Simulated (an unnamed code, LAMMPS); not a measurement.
# Gaps and forces of glassy Ca3Al2Si3O12 (120 atoms) up the ladder of functionals, part 4 of 4

Aim: see how levels and forces of glassy Ca3Al2Si3O12 (120 atoms) change from semilocal to hybrid functionals, and at what cost.

unnamed code; Kohn-Sham DFT, PBE, PAW (set soft_2), plane waves.

The cell: 12 Al, 18 Ca, 72 O and 18 Si. The quench rate of 10 K/ps is many orders above laboratory rates. The starting topology of bonds comes from the classical model. Only the Γ point is sampled, in a cell whose shortest periodic width is 11 Å.

So far, gap on the k-mesh (eV): step 11 (what the reference run shows) 3.47.

### 12. Structure statistics

Bonds and neighbours are counted at the geometry of the runs.

Density 2.97 g/cm³, 12.58 Å³ an atom.

Pair distribution functions g(r), in bins of 0.2 Å:

| r (Å) | total | O-O | O-Ca | O-Si | O-Al | Ca-Ca | Ca-Si |
| --- | --- | --- | --- | --- | --- | --- | --- |
| 1.50 | 0.93 | 0.00 | 0.00 | 5.15 | 0.00 | 0.00 | 0.00 |
| 1.70 | 2.21 | 0.00 | 0.00 | 7.67 | 6.90 | 0.00 | 0.00 |
| 1.90 | 0.45 | 0.00 | 0.00 | 0.00 | 3.72 | 0.00 | 0.00 |
| 2.10 | 0.08 | 0.00 | 0.00 | 0.00 | 0.66 | 0.00 | 0.00 |
| 2.30 | 0.71 | 0.00 | 3.89 | 0.00 | 0.13 | 0.00 | 0.00 |
| 2.50 | 1.15 | 1.70 | 2.83 | 0.00 | 0.21 | 0.00 | 0.00 |
| 2.70 | 1.42 | 3.26 | 1.02 | 0.00 | 0.18 | 0.00 | 0.26 |
| 2.90 | 0.89 | 1.48 | 0.89 | 0.11 | 0.17 | 0.45 | 0.67 |
| 3.10 | 0.94 | 1.08 | 0.44 | 0.19 | 0.28 | 2.34 | 2.28 |
| 3.30 | 1.04 | 0.97 | 0.68 | 0.89 | 0.63 | 1.36 | 2.38 |
| 3.50 | 1.02 | 0.83 | 0.45 | 1.31 | 1.07 | 3.01 | 2.59 |
| 3.70 | 1.02 | 0.69 | 0.61 | 1.28 | 1.53 | 1.08 | 2.59 |
| 3.90 | 0.95 | 0.56 | 0.88 | 1.56 | 1.36 | 0.96 | 1.36 |
| 4.10 | 1.08 | 0.84 | 0.97 | 1.68 | 1.37 | 0.90 | 0.56 |
| 4.30 | 1.15 | 0.72 | 1.41 | 1.61 | 2.10 | 0.39 | 0.50 |
| 4.50 | 0.95 | 0.83 | 1.23 | 0.98 | 1.21 | 0.37 | 0.82 |
| 4.70 | 1.02 | 1.16 | 1.54 | 0.61 | 0.80 | 0.82 | 0.34 |
| 4.90 | 0.97 | 1.10 | 1.27 | 0.73 | 0.55 | 1.07 | 0.84 |
| 5.10 | 1.04 | 1.46 | 0.94 | 0.75 | 0.85 | 0.29 | 0.28 |
| 5.30 | 1.03 | 1.33 | 0.94 | 0.70 | 0.77 | 0.93 | 1.06 |
| 5.50 | 1.00 | 1.07 | 0.81 | 1.06 | 0.87 | 0.98 | 1.35 |

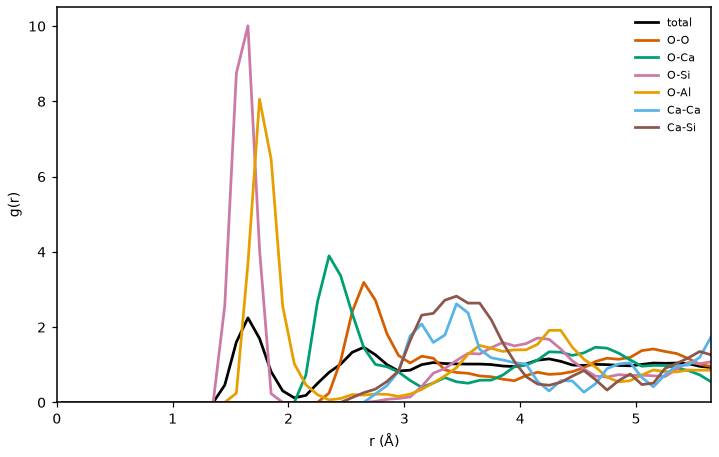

Pair distribution functions, lightly smoothed.

Bonds by pair of elements; cutoffs follow the first minimum of g(r), held within bounds set by covalent radii, and pairs that aren't listed don't count as bonded:

| pair A-B | cutoff (Å) | bonds | mean length (Å) | spread (Å) | shortest (Å) | B about A | A about B |
| --- | --- | --- | --- | --- | --- | --- | --- |
| O-Ca | 3.18 | 124 | 2.55 | 0.246 | 2.21 | 1.72 | 6.89 |
| O-Si | 2.08 | 72 | 1.61 | 0.051 | 1.50 | 1 | 4 |
| O-Al | 2.43 | 54 | 1.83 | 0.124 | 1.66 | 0.75 | 4.5 |

How many atoms have how many bonded neighbours:

| element | mean | 2 | 3 | 4 | 5 | 6 | 7 | 8 | 9 | 10 |
| --- | --- | --- | --- | --- | --- | --- | --- | --- | --- | --- |
| Al | 4.5 | 0 | 0 | 8 | 2 | 2 | 0 | 0 | 0 | 0 |
| Ca | 6.89 | 0 | 0 | 0 | 2 | 8 | 3 | 1 | 3 | 1 |
| O | 3.47 | 8 | 26 | 34 | 4 | 0 | 0 | 0 | 0 | 0 |
| Si | 4 | 0 | 0 | 18 | 0 | 0 | 0 | 0 | 0 | 0 |

Oxygen atoms by the number of network formers (Si, P, Ge, B, Al, As, Ga) bound to them:

| network formers bound to O | O atoms | per cent |
| --- | --- | --- |
| 0 | 1 | 1.4 |
| 1 | 22 | 30.6 |
| 2 | 44 | 61.1 |
| 3 | 4 | 5.6 |
| 4 | 1 | 1.4 |

Network units: each former by its oxygen neighbours and how many of them bridge to another former:

| former | O neighbours | bridging O | atoms |
| --- | --- | --- | --- |
| Si | 4 | 1 | 1 |
| Si | 4 | 2 | 2 |
| Si | 4 | 3 | 13 |
| Si | 4 | 4 | 2 |
| Al | 4 | 2 | 1 |
| Al | 4 | 4 | 7 |
| Al | 5 | 5 | 2 |
| Al | 6 | 6 | 2 |

Rings of the network by King's shortest-path rule, up to 12 atoms, one path for each pair of neighbours; H, halogens, alkali and alkaline-earth atoms are left out, and the last column divides by all other atoms, bonded or not:

| ring size (atoms) | rings | per network atom |
| --- | --- | --- |
| 4 | 5 | 0.049 |
| 6 | 10 | 0.098 |
| 8 | 14 | 0.137 |
| 10 | 9 | 0.088 |
| 12 | 13 | 0.127 |

First main peaks of g(r), for some of the pairs, lie near 2.7 Å (O-O), 2.4 Å (O-Ca), 1.6 Å (O-Si) and 1.8 Å (O-Al). With the cutoffs above, 67 % of Al atoms have 4, 44 % of Ca atoms have 6, 47 % of O atoms have 4 and all Si atoms have 4 bonded neighbours. 61 % of the oxygens bridge two formers (Si and Al) and 31 % are non-bridging; 6 % join three; 1 % join four; 1 % join none. The commonest Si unit has 4 oxygens, 3 of them shared with other formers (13 of 18 atoms). Rings of 8 atoms are the most common (27 % of those counted); sizes run from 4 to 12, where the search stops.

The surroundings of O63, which has 2 bonded neighbours where the commonest count for O is 4, nearest first, numbered as they follow in the input and with coordinates relative to it.

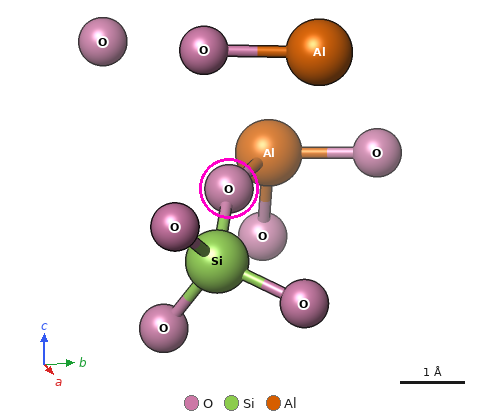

The atoms of the table, within 3.1 Å (arrows a, b, c point along x, y, z); some may hide others; the central atom is ringed.

| atom | x | y | z | distance (Å) | bonds | Löwdin charge (e) | Fx | Fy | Fz (eV/Å) |
| --- | --- | --- | --- | --- | --- | --- | --- | --- | --- |
| O63 | 0.00 | 0.00 | 0.00 | 0.00 | 2 | -0.83 | -1.25 | 0.83 | 1.25 |
| Si103 | 1.30 | -0.49 | -0.81 | 1.61 | 4 | 1.75 | -0.17 | -0.01 | 2.73 |
| Al7 | -1.48 | 0.98 | 0.13 | 1.78 | 4 | 1.29 | 0.37 | -1.65 | 0.11 |
| O87 | 0.60 | -1.19 | -2.05 | 2.44 | 3 | -0.81 | 0.33 | -0.96 | -2.00 |
| O33 | 2.14 | 0.73 | -1.35 | 2.63 | 3 | -0.88 | 1.57 | 1.36 | -1.73 |
| O95 | 2.34 | -1.41 | 0.09 | 2.73 | 2 | -0.80 | -1.38 | -0.48 | -1.13 |
| O93 | -1.02 | 2.63 | 0.15 | 2.83 | 4 | -0.92 | 0.09 | 1.33 | 1.24 |
| O90 | 1.13 | -0.67 | 2.61 | 2.92 | 3 | -0.87 | 1.23 | 0.55 | 0.31 |
| O38 | -2.31 | 1.07 | -1.46 | 2.94 | 4 | -0.89 | -1.08 | 0.13 | 0.94 |
| O42 | -1.25 | -1.75 | 2.18 | 3.06 | 2 | -0.97 | -4.21 | 0.72 | -1.44 |
| Al3 | 1.43 | 1.13 | 2.54 | 3.13 | 4 | 1.31 | -0.86 | -0.83 | 1.99 |

The column of bonds counts only the pairs O-Ca within 3.18 Å, O-Si within 2.08 Å, O-Al within 2.43 Å; other neighbours, such as metal atoms beside each other in a compound, aren't counted, and periodic images can show an atom twice.

### 13. Summary of results

```
free energy per atom                             : -763.4238 eV/atom
pressure                                         : 5.924 GPa
r.m.s. force component                           : 1.269 eV/Å
gap (highest filled to lowest empty level) : 3.469 eV
wall time of the 7 DFT runs                      : 2.5 min
```

In order of size, the gap is 3.29 eV (LDA), 3.37 eV (PBEsol), 3.47 eV (PBE), 4.01 eV (r2SCAN), 5.05 eV (HSE06), 5.40 eV (B3LYP) and 5.80 eV (PBE0). Among the changes of functional, dispersion, potentials or spin set against this reference, functional PBE0 moves the forces most, by 176 meV/Å r.m.s. (14 %). The gap changes by +1.58 eV with HSE06.

Between filled and empty levels lie 3.47 eV (at Γ alone); a semilocal functional tends to put such gaps too low. In a disordered cell it changes from sample to sample, and tail or defect levels can set it. With the cutoffs above, 67 % of Al atoms have 4, 44 % of Ca atoms have 6, 47 % of O atoms have 4 and all Si atoms have 4 bonded neighbours. 61 % of the oxygens bridge two formers (Si and Al) and 31 % are non-bridging; 6 % join three; 1 % join four; 1 % join none.

**Limits.** The force components of 1.3 eV/Å r.m.s. reflect the temperature of the frame as well as the gap between the generating potential and DFT. The pressure of 5.9 GPa is that of one thermal frame, in which the classical model's bond lengths enter as well as the volume, without the kinetic term.

Against the measurements quoted at the start:

| quantity | measured | this cell | difference | method of the measurement |
| --- | --- | --- | --- | --- |
| nearest Ca–O distance | 2.4 Å | 2.38 Å | -0.8 % | X-ray diffraction |

The cell differs from the measured distances by up to 0.8 %. Distances of this cell are positions of the first main peak of g(r), or bond means where the peak is narrow; means over all bonds within a cutoff lie farther out for broad shells. The network comes from the model that made the cell; DFT did not move the atoms, so distances and counts test that model.

Measured cost of this study's runs, whether or not they are used above (Ca3Al2Si3O12, 120 atoms), on shared hosts:

| program | run | level | k-mesh | cutoff | hardware | wall time |
| --- | --- | --- | --- | --- | --- | --- |
| unnamed code | SCF and DOS | PBE | 1×1×1 | 420 eV | 1 × NVIDIA H100 80GB HBM3 with 6 threads of AMD EPYC 7R13 (Zen 3) | 3.9 s |
| unnamed code | SCF and DOS | HSE06 | 1×1×1 | 420 eV | 1 × NVIDIA H100 80GB HBM3 with 6 threads of AMD EPYC 7R13 (Zen 3) | 47 s |
| unnamed code | SCF and DOS | r2SCAN | 1×1×1 | 500 eV | 1 × NVIDIA H100 80GB HBM3 with 6 threads of AMD EPYC 7R13 (Zen 3) | 4.7 s |
| unnamed code | SCF and DOS | LDA | 1×1×1 | 420 eV | 1 × NVIDIA H100 80GB HBM3 with 6 threads of AMD EPYC 7R13 (Zen 3) | 3 s |
| unnamed code | SCF and DOS | PBE0 | 1×1×1 | 420 eV | 1 × NVIDIA H100 80GB HBM3 with 6 threads of AMD EPYC 7R13 (Zen 3) | 46 s |
| unnamed code | SCF and DOS | PBEsol | 1×1×1 | 420 eV | 1 × NVIDIA H100 80GB HBM3 with 6 threads of AMD EPYC 7R13 (Zen 3) | 2.8 s |
| unnamed code | SCF and DOS | B3LYP | 1×1×1 | 420 eV | 1 × NVIDIA H100 80GB HBM3 with 6 threads of AMD EPYC 7R13 (Zen 3) | 43 s |

[Logs are printed without paths, hosts, clocks, repeated set-up lines and the standing remarks that a program may print on its own settings, such as how far it seeks lower states.]

[Hosts, paths, dates, database ids (printed as entryN), source tags and the programs' standing remarks are cut or masked in the printed files.]
